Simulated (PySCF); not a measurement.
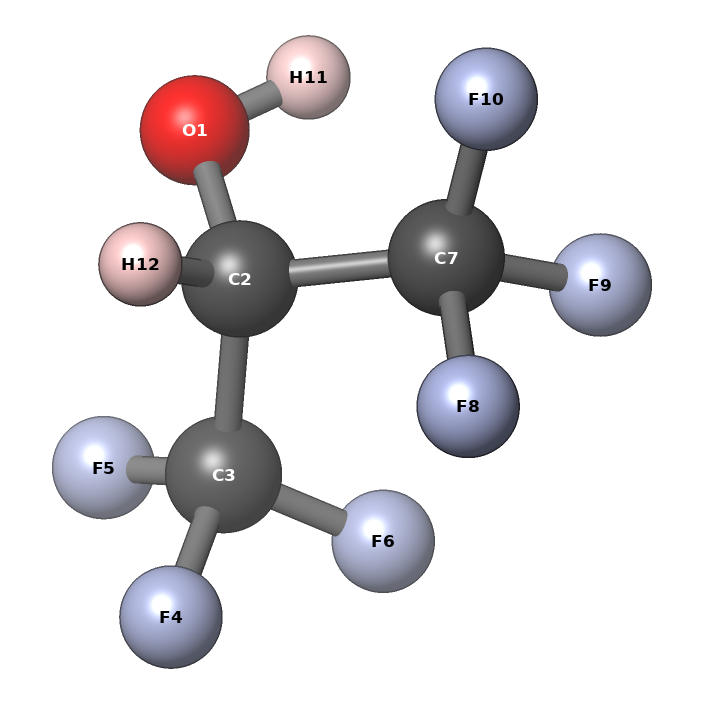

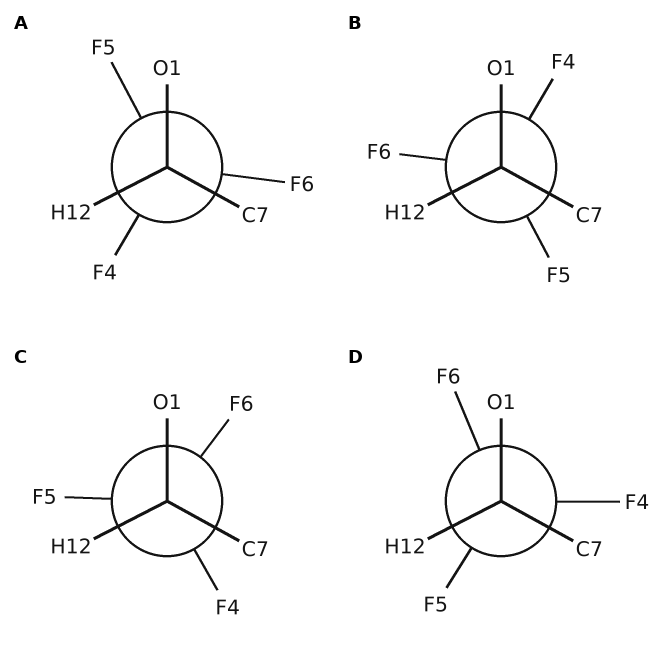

Depth is shown by fading: the farther an atom, the more it takes the colour of the background. Bonds that would overlap in a projection are set slightly apart. Geometry: a frame of a GFN2-xTB molecular-dynamics simulation, not a minimum.

> Which Newman projection shows the view along C2–C3, with C2 in front?

A. The torsion angle O1–C2–C3–F4 is −150°, anticlinal.

Run time: the PBE0/pcSseg-1 NMR shielding run behind this (12 atoms in its input) took 20 s on one thread of Arm Neoverse V1, with a peak memory of 0.83 GiB. The host was shared with other jobs, which can slow a run.
